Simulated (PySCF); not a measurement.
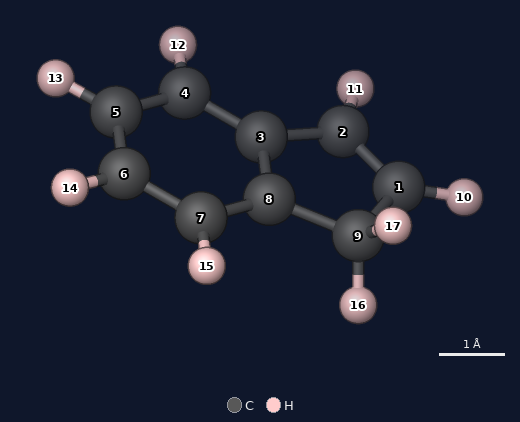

Figure 1. The structure as given in the input (ball-and-stick view, seen at a tilt; atoms are numbered from 1 in the order of the input).

**Single-point calculation, with input and output: C₉H₈**

The run: single-point calculation of C₉H₈ (indene). Method and program: HF/STO-3G, RHF (PySCF 2.14.0).

The geometry comes from this level: PBE0-D4/def2-TZVP.

## Input file (run.py)
```python
# indene
from pyscf import gto

system = gto.M(
    atom='''
C      1.173992    -2.615116     3.472013
C      2.478451    -2.486010     1.305498
C      1.249014    -0.715885    -0.408143
C      1.864253     0.053876    -2.837934
C      0.313524     1.799681    -4.033715
C     -1.812285     2.759076    -2.825330
C     -2.431416     1.988804    -0.388509
C     -0.896410     0.253526     0.809426
C     -1.081793    -0.906539     3.385992
H      1.642947    -3.775748     5.088711
H      4.185970    -3.524264     0.866685
H      3.520994    -0.689769    -3.788032
H      0.763166     2.424405    -5.932417
H     -2.998296     4.120926    -3.792265
H     -4.093865     2.746547     0.542446
H     -2.852050    -1.952503     3.646151
H     -1.026235     0.518975     4.889477
''',
    basis='sto-3g',
    max_memory=1860,
    verbose=3,
    spin=0,
    unit='bohr',
)

calc0 = system.RHF()
calc0.conv_tol = 1e-10
calc0.kernel()
if not calc0.converged:
    calc0 = calc0.newton().run(calc0.mo_coeff, calc0.mo_occ)

e_final = calc0.e_tot
print('Final energy', e_final)
```

Command:
```bash
OMP_NUM_THREADS=1 python run.py
```

## Log
```
converged SCF energy = -341.272282332711
Final energy -341.27228233271137
```

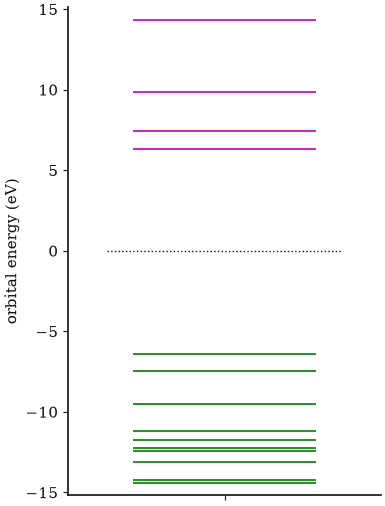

Figure 2. Orbital energies near the frontier; the dotted line parts filled from empty levels, and levels within 0.02 eV of each other stand side by side. Highest filled −6.39 eV, lowest empty 6.33 eV, 12.72 eV apart.

## Key numbers

- outcome: converged
- total energy: −341.272282 hartree
- basis functions: 53
- HOMO: −6.39 eV
- LUMO: 6.33 eV
- dipole moment: 0.56 D
- hardware: 1 thread of Intel Xeon @ 2.70GHz, 189 GiB of memory available, shared host
- wall time: 1.6 s
- peak memory: 0.12 GiB
